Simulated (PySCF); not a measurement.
**Run report: SiNH₇O, geometry relaxation**

The run: geometry relaxation of SiNH₇O, SMILES [SiH4].NO. Method and program: PBE0-D3(BJ)/def2-SVPD geometry optimisation, gas phase (PySCF 2.14.0).

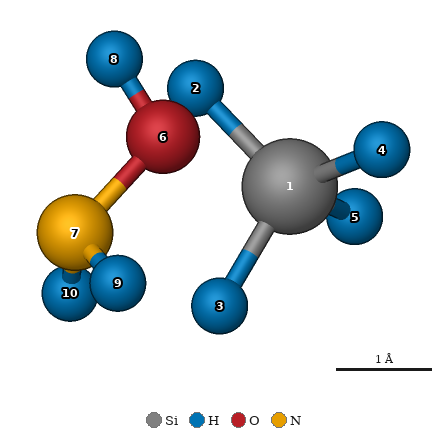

The starting structure (ball-and-stick view, seen at a tilt; atoms are numbered from 1 in the order of the input). Bond lengths as drawn: H–N 1.02 to 1.04 Å, H–O 0.97 Å, H–Si 1.45 to 1.51 Å and N–O 1.42 Å.

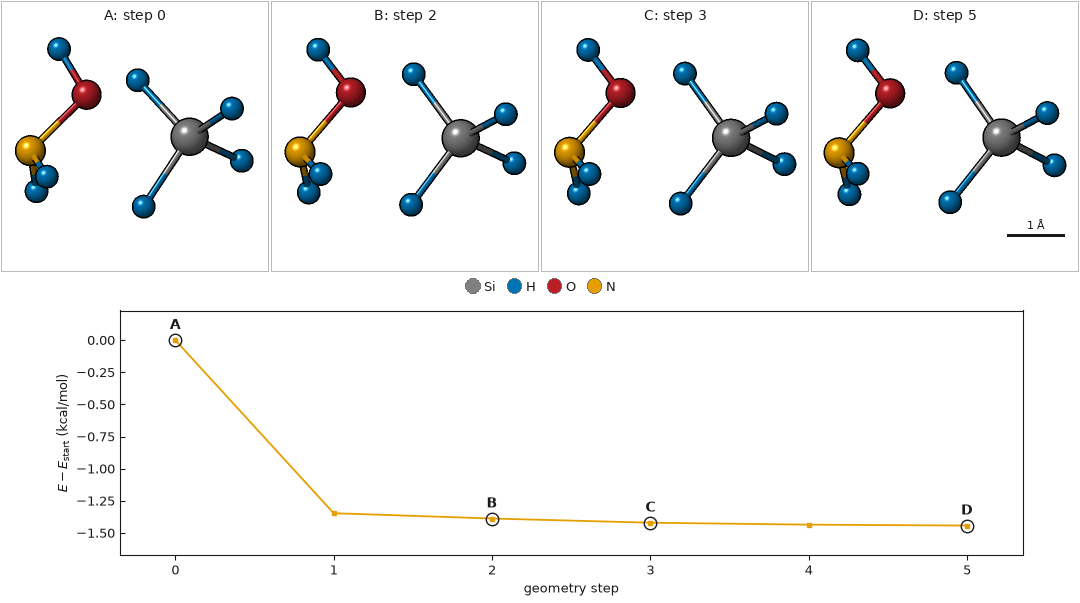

Frames of the relaxation (ball-and-stick view, seen at a tilt) above the curves, on which the letters mark them (steps are counted from 0).

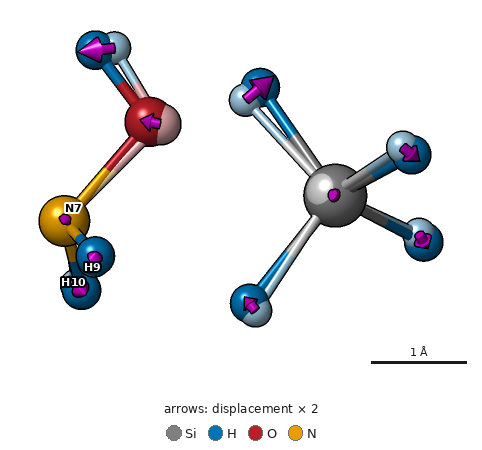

Start (faint) and end (solid) with the displacements as pink arrows, magnified 2 times (ball-and-stick view, seen at a tilt). The two geometries are laid on each other by the best rigid fit. The energy falls by 1.44 kcal/mol in 5 geometry steps. The largest force component goes from 0.91 to 0.011 eV/Å. The largest moves after the best rigid fit, 0.21 Å, are those of H2 and H8. By element the largest moves are H 0.21 Å, O 0.12 Å, Si 0.06 Å, N 0.05 Å. Distances before and after: Si1–H5 1.454 → 1.496 Å, Si1–H2 1.460 → 1.491 Å, Si1–H4 1.471 → 1.488 Å, N7–H10 1.036 → 1.021 Å. Among the angles that change: H2–Si1–H3 107.8° → 110.5°, H3–Si1–H5 105.2° → 107.5°, H2–Si1–H4 113.3° → 111.0°. (Atoms are counted from 1 in the order of the input.)

These pictures come from the run below.

Input:
```
{"job": {"xc": "PBE0", "basis": "def2-SVPD", "d3": "d3bj", "grid": 2, "kind": "geom", "shake": 0.01}, "charge": 0, "multiplicity": 1, "parts": [{"atoms": "0-4", "charge": 0, "multiplicity": 1}, {"atoms": "5-9", "charge": 0, "multiplicity": 1}]}
Si     0.038952     0.148227    -0.178147
H     -0.338738    -0.731172    -1.280538
H     -0.712455     1.443066    -0.343417
H      1.489804     0.374433    -0.086248
H     -0.466415    -0.430588     1.055705
O      1.046220     1.411621    -2.587732
N      0.271438     2.522381    -3.005008
H      1.019020     0.779937    -3.319782
H      0.819307     3.350875    -2.759252
H     -0.557237     2.534080    -2.382825
```

The first line tells a small driver script what to run in PySCF; the rest is the geometry in Å.

Launched with:
```bash
OMP_NUM_THREADS=1 python <driver script> task.json out
```

Output:
```
step   0  E = -423.14606139  max force = 0.017659
step   1  E = -423.14820667  max force = 0.001893
step   2  E = -423.14827255  max force = 0.000519
step   3  E = -423.14832452  max force = 0.000903
step   4  E = -423.14834879  max force = 0.000976
step   5  E = -423.14835989  max force = 0.000211
optimisation converged
```

Trajectory as extended XYZ (Å, eV, eV/Å), 6 frames, from step=0 to step=5:
```
10
Properties=species:S:1:pos:R:3:forces:R:3 step=0 energy=-11514.39082
Si    0.0389    0.1482   -0.1782   -0.2169   0.9081  -0.2831
H    -0.3387   -0.7312   -1.2805   -0.0440  -0.4422  -0.4530
H    -0.7125    1.4431   -0.3434    0.1719  -0.0830   0.0030
H     1.4898    0.3744   -0.0862    0.2858  -0.0213   0.0657
H    -0.4664   -0.4306    1.0557   -0.1941  -0.3959   0.7300
O     1.0462    1.4116   -2.5877   -0.0626   0.1184  -0.0452
N     0.2714    2.5224   -3.0050   -0.4101  -0.1273   0.2600
H     1.0190    0.7799   -3.3198   -0.0759   0.3486   0.0644
H     0.8193    3.3509   -2.7593   -0.0018  -0.2711  -0.0194
H    -0.5572    2.5341   -2.3828    0.5478  -0.0342  -0.3224
10
Properties=species:S:1:pos:R:3:forces:R:3 step=1 energy=-11514.44919
Si    0.0146    0.1365   -0.1573    0.0667  -0.0274  -0.0218
H    -0.3200   -0.7891   -1.2744   -0.0065  -0.0291  -0.0048
H    -0.6832    1.4422   -0.3368   -0.0219   0.0421  -0.0214
H     1.4849    0.3415   -0.0462   -0.0088  -0.0111   0.0047
H    -0.4801   -0.4679    1.1148   -0.0290  -0.0123   0.0519
O     0.9646    1.3671   -2.7066   -0.0336   0.0507   0.0141
N     0.2949    2.5817   -2.9692    0.0498  -0.0146  -0.0973
H     0.8469    0.8578   -3.5137    0.0193  -0.0078  -0.0100
H     0.9550    3.3096   -2.7024    0.0096   0.0010  -0.0050
H    -0.4676    2.6238   -2.2956   -0.0457   0.0083   0.0897
10
Properties=species:S:1:pos:R:3:forces:R:3 step=2 energy=-11514.45099
Si    0.0158    0.1281   -0.1557   -0.0026   0.0085  -0.0013
H    -0.3191   -0.8051   -1.2678    0.0023  -0.0147   0.0063
H    -0.6798    1.4372   -0.3473    0.0063  -0.0146  -0.0086
H     1.4858    0.3305   -0.0420    0.0002  -0.0113   0.0030
H    -0.4860   -0.4661    1.1218   -0.0078   0.0057   0.0057
O     0.9601    1.3761   -2.7061   -0.0013  -0.0209  -0.0005
N     0.2916    2.5893   -2.9744   -0.0111  -0.0065  -0.0026
H     0.8515    0.8640   -3.5130    0.0091   0.0089  -0.0010
H     0.9562    3.3143   -2.7106   -0.0046   0.0267  -0.0150
H    -0.4661    2.6348   -2.2922    0.0096   0.0182   0.0141
10
Properties=species:S:1:pos:R:3:forces:R:3 step=3 energy=-11514.45240
Si    0.0161    0.1144   -0.1531   -0.0450   0.0215   0.0161
H    -0.3172   -0.8326   -1.2550    0.0092  -0.0023   0.0090
H    -0.6737    1.4245   -0.3655    0.0150  -0.0335   0.0008
H     1.4862    0.3108   -0.0343    0.0064  -0.0090   0.0007
H    -0.4970   -0.4607    1.1308    0.0089   0.0123  -0.0238
O     0.9558    1.3873   -2.7051    0.0069  -0.0067   0.0029
N     0.2879    2.6004   -2.9781   -0.0382  -0.0018   0.0464
H     0.8584    0.8757   -3.5138   -0.0058   0.0218   0.0008
H     0.9557    3.3276   -2.7268    0.0006   0.0059  -0.0229
H    -0.4622    2.6556   -2.2863    0.0420  -0.0082  -0.0301
10
Properties=species:S:1:pos:R:3:forces:R:3 step=4 energy=-11514.45306
Si    0.0138    0.1039   -0.1504   -0.0305   0.0096   0.0156
H    -0.3153   -0.8547   -1.2435    0.0073   0.0025   0.0019
H    -0.6705    1.4123   -0.3800    0.0050  -0.0144   0.0014
H     1.4845    0.2945   -0.0271    0.0032  -0.0031  -0.0006
H    -0.5071   -0.4557    1.1366    0.0072   0.0054  -0.0167
O     0.9559    1.3980   -2.7045    0.0154  -0.0236  -0.0197
N     0.2854    2.6085   -2.9799   -0.0191   0.0219   0.0502
H     0.8629    0.8896   -3.5156    0.0005  -0.0021   0.0062
H     0.9562    3.3380   -2.7427   -0.0098   0.0059  -0.0203
H    -0.4559    2.6686   -2.2801    0.0207  -0.0021  -0.0179
10
Properties=species:S:1:pos:R:3:forces:R:3 step=5 energy=-11514.45336
Si    0.0102    0.0987   -0.1482   -0.0059  -0.0018   0.0063
H    -0.3138   -0.8657   -1.2375    0.0021   0.0039  -0.0028
H    -0.6717    1.4055   -0.3871   -0.0019  -0.0001   0.0001
H     1.4813    0.2867   -0.0221   -0.0014   0.0029  -0.0001
H    -0.5143   -0.4539    1.1392    0.0000  -0.0007  -0.0037
O     0.9605    1.4034   -2.7080    0.0075   0.0109   0.0005
N     0.2851    2.6128   -2.9784    0.0009  -0.0004   0.0062
H     0.8666    0.8959   -3.5194   -0.0071   0.0015  -0.0023
H     0.9560    3.3458   -2.7527   -0.0032  -0.0057  -0.0103
H    -0.4500    2.6740   -2.2732    0.0089  -0.0104   0.0060
```

Results in brief:

- outcome: converged
- total energy: −423.148360 hartree
- dipole moment: 0.77 D
- point group: C1
- hardware: 1 CPU thread, shared host
- wall time: 43 s
- peak memory: 0.56 GiB

Hardware used: one thread of Arm Neoverse N1. The machine was shared with other jobs.
